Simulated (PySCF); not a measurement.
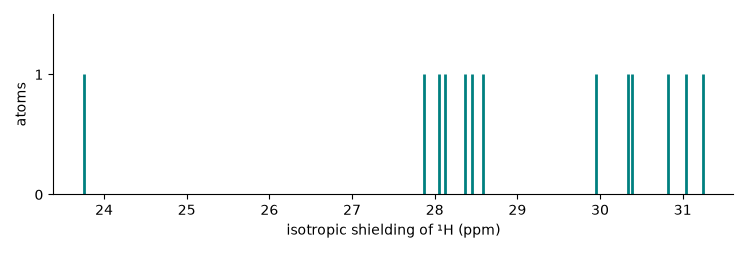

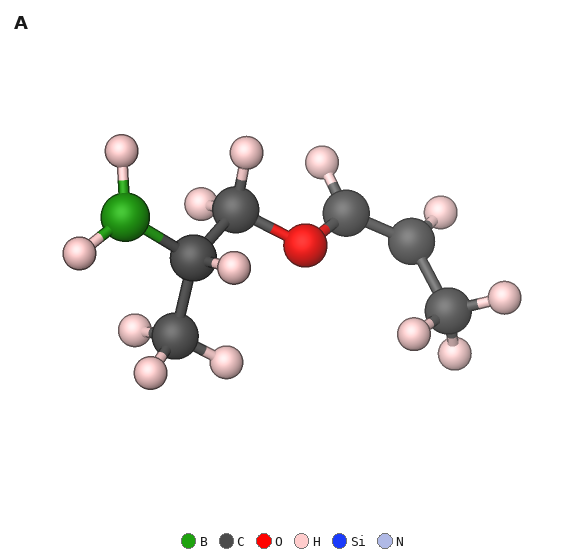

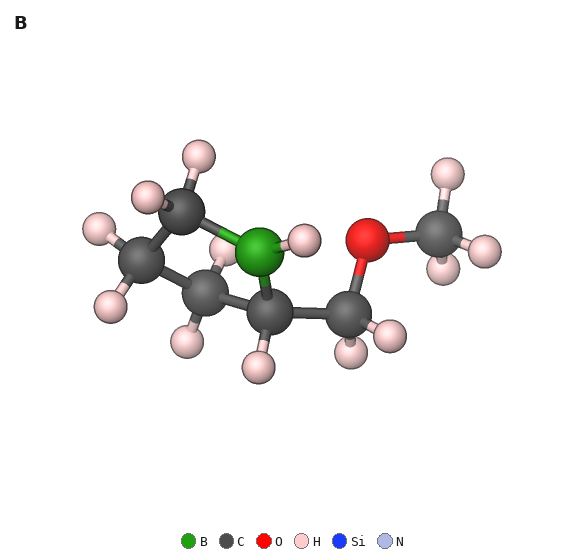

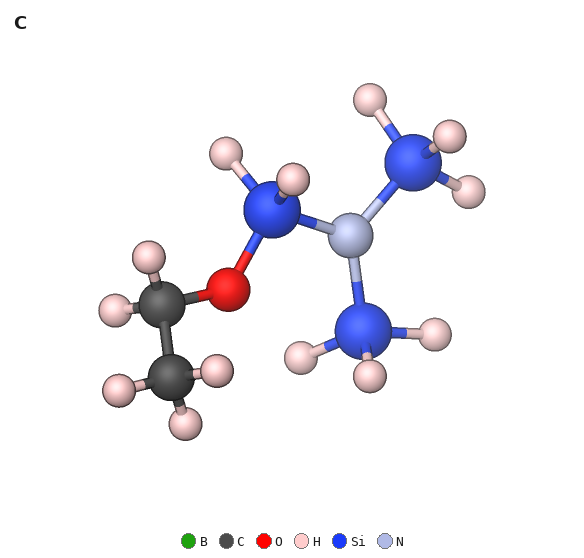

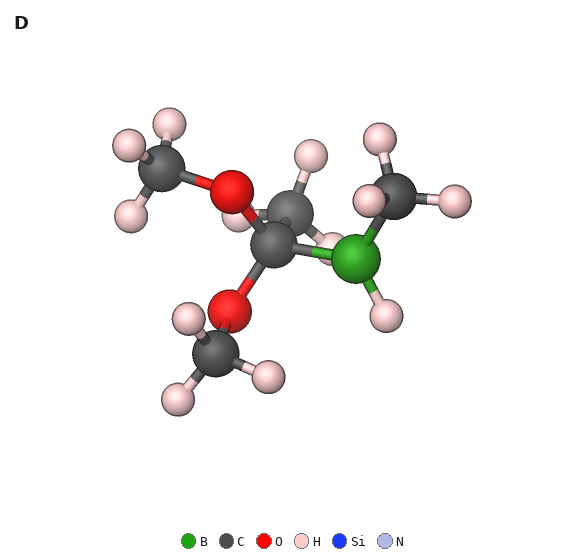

The sticks are computed shieldings of one of the molecules, for one fixed geometry (GFN2-xTB) with near-equal lines merged to their mean. Low shielding means a high chemical shift. Method: GIAO PBE0/pcSseg-1 NMR shielding, non-relativistic, gas phase (PySCF 2.14.0).

**Match the spectrum to a structure.**

D, `CBC(C)(OC)OC`. Its 13 H atoms give lines at 23.76, 27.87, 28.05, 28.13, 28.37, 28.45, 28.58, 29.96, 30.34, 30.39, 30.82, 31.05, 31.24 ppm.

The geometry is semi-empirical. Around B, Si such bond lengths and angles can be off by a tenth of an ångström or more and by several degrees, and values that hang on the shape move with them.

Time and hardware: 4 timed runs behind this (PBE0/pcSseg-1 NMR shielding; inputs of 20 to 21 atoms) took 69 to 88 s of wall time each, on one thread of Arm Neoverse N1. The hosts were shared with other jobs.
